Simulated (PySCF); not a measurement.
**C₄H₉ClOSi: density, localisation and related maps**

The calculation's input:

```
{"job": {"kind": "nmr", "xc": "PBE0", "basis": "pcSseg-1"}, "charge": 0, "multiplicity": 1}
Si    -2.621680     0.222156     0.473563
O     -1.017293     0.109792     0.255480
C     -0.314173    -0.275405    -0.879004
C      1.174800    -0.224609    -0.601509
Cl     2.085005    -0.711609    -2.029385
C      1.761483     0.834178     0.273806
C      1.724012    -0.595486     0.737180
H     -2.614670     0.670531     1.855368
H     -3.272735    -1.075032     0.270595
H     -3.214404     1.181027    -0.462959
H     -0.594996    -1.296371    -1.172569
H     -0.550326     0.392076    -1.719447
H      2.714110     1.255743    -0.007077
H      1.072498     1.534023     0.721750
H      2.650908    -1.146644     0.772798
H      1.009863    -0.865425     1.499999
```

Launched as:

```sh
OMP_NUM_THREADS=1 python probes_run.py task.json out
```

Geometry: GFN2-xTB.

Method: PBE0/pcSseg-1, SCF density, gas phase, non-relativistic in PySCF 2.14.0.

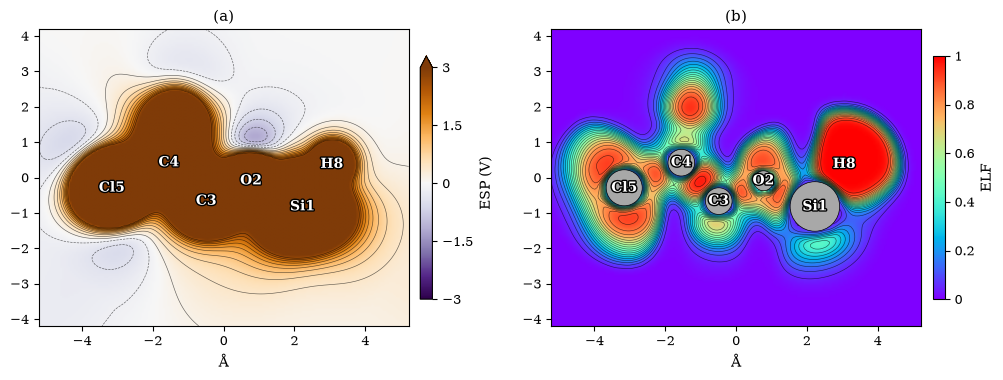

Figure 1. (a) electrostatic potential; (b) ELF on the plane of atoms O2, C3 and C4. Grey discs cover the atomic cores in the ELF map.

> What do the fields say about this system?

The section cuts through Si, O, C, Cl and H sites. C–O (1.39 Å): the ELF peaks at about 0.90 between the atoms; a polar covalent bond. C–C (1.52 Å): the ELF peaks at about 0.95 between the atoms: a shared electron pair. Si–O (1.62 Å): the ELF peaks at about 0.90 between the atoms (a polar covalent bond). C–Cl (1.76 Å): the ELF peaks at about 0.90 between the atoms: a shared electron pair. Si–H (1.45 Å): the ELF climbs to about 1 towards the hydrogen, as it does in any bond to H. The ELF also peaks beside Cl5 and O2, away from the bonds: lone-pair regions. In this plane, outside the dense part of the molecule, the potential is most negative (−1.2 V) near O2.

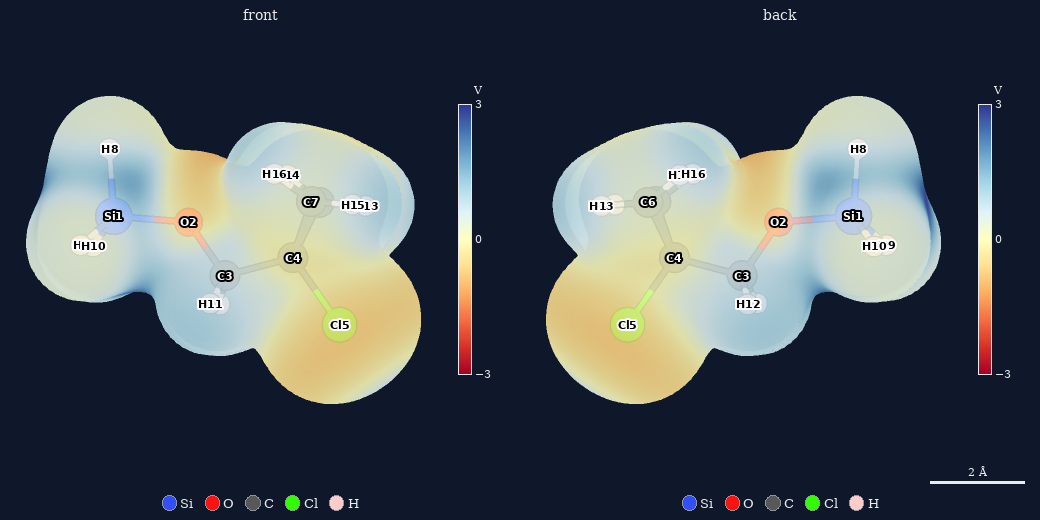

Figure 2. The molecular electrostatic potential painted on the density surface at 0.004 e/bohr³, seen from the front and from behind; red is negative and blue positive.

> Where is the surface potential most negative and most positive?

The most negative region (about −0.9 V, or −21 kcal/mol for a unit charge) lies over O2, the most positive (about +2.5 V, or +58 kcal/mol for a unit charge) over Si1. Cl5 shows a σ-hole: about +0.6 V, or +14 kcal/mol for a unit charge at the tip opposite its bond, against about −0.6 V, or −14 kcal/mol for a unit charge on its flanks.

> How polar is the molecule by this calculation?

Its dipole moment is 1.53 D.

Cost: the PBE0/pcSseg-1 NMR shielding run behind this (16 atoms in its input) needed 62 s on one thread of Arm Neoverse N1, with a peak memory of 0.82 GiB. The host was shared with other jobs.
